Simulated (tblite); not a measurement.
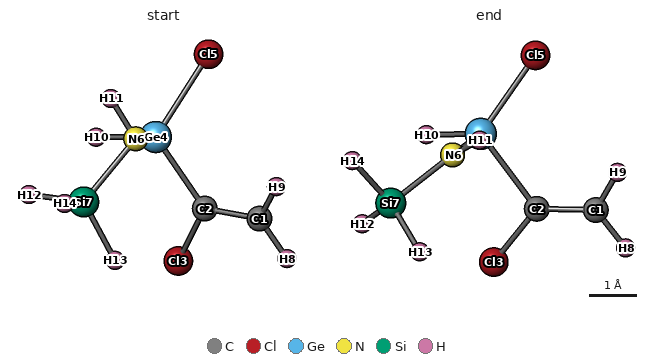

The structure of C2H7Cl2GeNSi (charge +1, multiplicity 2) before (left) and after (right) a relaxation, at one scale.

The picture is a ball-and-stick view, seen at a tilt.

Computed with tblite 0.8.0, GFN2-xTB geometry optimisation, gas phase. 

Question: Describe what moved and what it gained.

Answer: The largest moves after the best rigid fit, 1.35 Å, are those of H11 and H14. By element the largest moves are H 1.35 Å, Cl 0.52 Å, C 0.47 Å, N 0.44 Å, Si 0.42 Å, Ge 0.07 Å. Among the contacts that change: C2–Ge4 1.925 → 2.081 Å, Ge4–Cl5 2.163 → 2.072 Å, C2–Cl3 1.747 → 1.680 Å, Ge4–N6 1.874 → 1.819 Å. Bond angles that change, for instance: Ge4–N6–Si7 107.3° → 131.6°, Cl3–C2–Ge4 119.9° → 108.9°, C1–C2–Cl3 119.5° → 129.3°. Among other motions, groups turn about C2–Ge4 by about 30°. After 151 geometry steps the energy has fallen by 21.3 kcal/mol.

The GFN2-xTB geometry optimisation behind this (14 atoms in its input) took 1.4 s of wall time on one thread of Arm Neoverse V2, with a peak memory of 0.18 GiB. The host was shared with other jobs.
